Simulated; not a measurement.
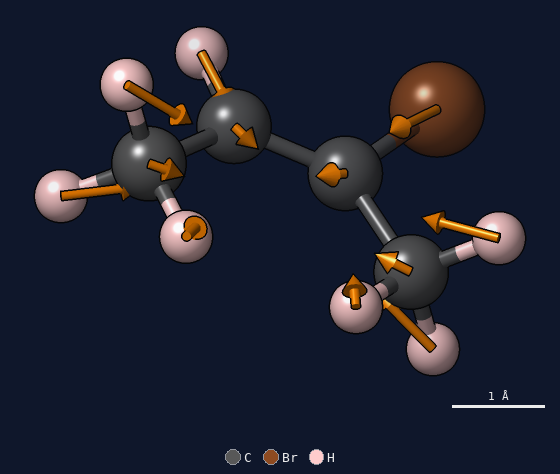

This is a relaxation of C$_{4}$H$_{7}$Br. The starting structure is drawn; orange arrows show the displacements, 30 times their true length. The two geometries are superimposed by the best rigid fit.

Style: ball-and-stick. Shown from a free direction.

The start comes from PBE-D4/def2-SVP.

Level of theory: RKS PBE0-D4/def2-TZVP. Set-up: force threshold 0.005 eV/Å; at most 150 steps.

What did the optimiser do to the structure, and how much energy did it gain?

Answer. After 4 geometry steps the energy has fallen by 1.32 kcal/mol. Largest force component: 0.67 eV/Å at the start, 0.0032 eV/Å at the end. The largest moves after the best rigid fit, 0.033 Å, are those of H atoms. Largest moves by element: H 0.033 Å, Br 0.031 Å, C 0.016 Å. Some distances before and after: C–C 1.349 → 1.327 Å, Br–C 1.926 → 1.908 Å, C–H 1.103 → 1.085 Å, C–C 1.496 → 1.486 Å. The run took 26 s on 4 threads of Arm Neoverse V1, on a shared host.
